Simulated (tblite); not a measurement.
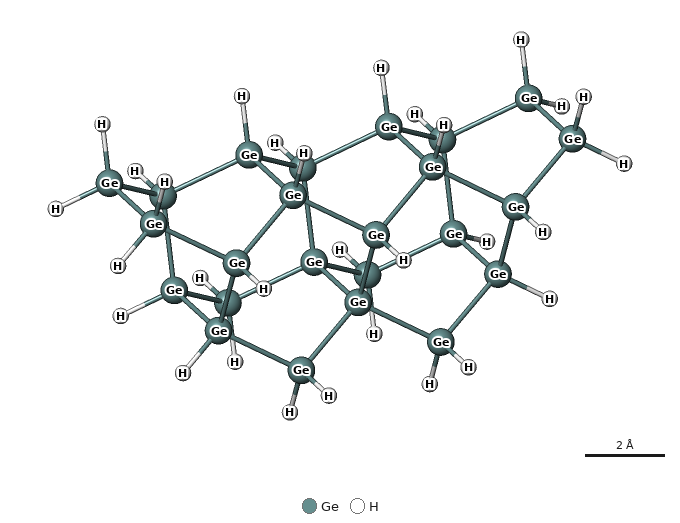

The structure as given in the input (ball-and-stick view, seen at a tilt). Sticks mark near contacts. Bond lengths as drawn: Ge–Ge 2.44 to 2.46 Å and Ge–H 1.52 to 1.54 Å.

**Run report: Ge₂₄H₃₀, geometry relaxation (part 1 of 3)**

The run: geometry relaxation of Ge₂₄H₃₀. Method and program: GFN2-xTB geometry optimisation, gas phase (tblite 0.8.0).

## What the program printed
```
step      E/eV     max force
  0   -1684.54671    0.664
  1   -1684.62082    0.480
  2   -1684.74848    0.259
  3   -1684.76895    0.222
  4   -1684.82834    0.235
  5   -1684.83530    0.171
  6   -1684.84934    0.112
  7   -1684.85340    0.092
  8   -1684.85771    0.097
  9   -1684.86151    0.131
 10   -1684.86727    0.149
 11   -1684.87232    0.133
 12   -1684.87661    0.100
 13   -1684.88087    0.112
 14   -1684.88698    0.128
 15   -1684.89502    0.156
 16   -1684.90277    0.138
 17   -1684.90781    0.115
 18   -1684.91044    0.068
 19   -1684.91185    0.058
 20   -1684.91288    0.049
 21   -1684.91394    0.061
 22   -1684.91535    0.067
 23   -1684.91753    0.094
 24   -1684.92057    0.116
 25   -1684.92374    0.098
 26   -1684.92590    0.067
 27   -1684.92702    0.049
 28   -1684.92757    0.034
 29   -1684.92792    0.025
 30   -1684.92824    0.025
 31   -1684.92858    0.028
 32   -1684.92895    0.038
 33   -1684.92938    0.042
 34   -1684.92985    0.037
 35   -1684.93032    0.036
 36   -1684.93070    0.031
 37   -1684.93093    0.024
 38   -1684.93105    0.014
```

The GFN2-xTB geometry optimisation behind this (54 atoms in its input) took 6 s (wall time) on 4 threads of Arm Neoverse V2, with a peak memory of 0.17 GiB. The host was shared, so the time is rough.
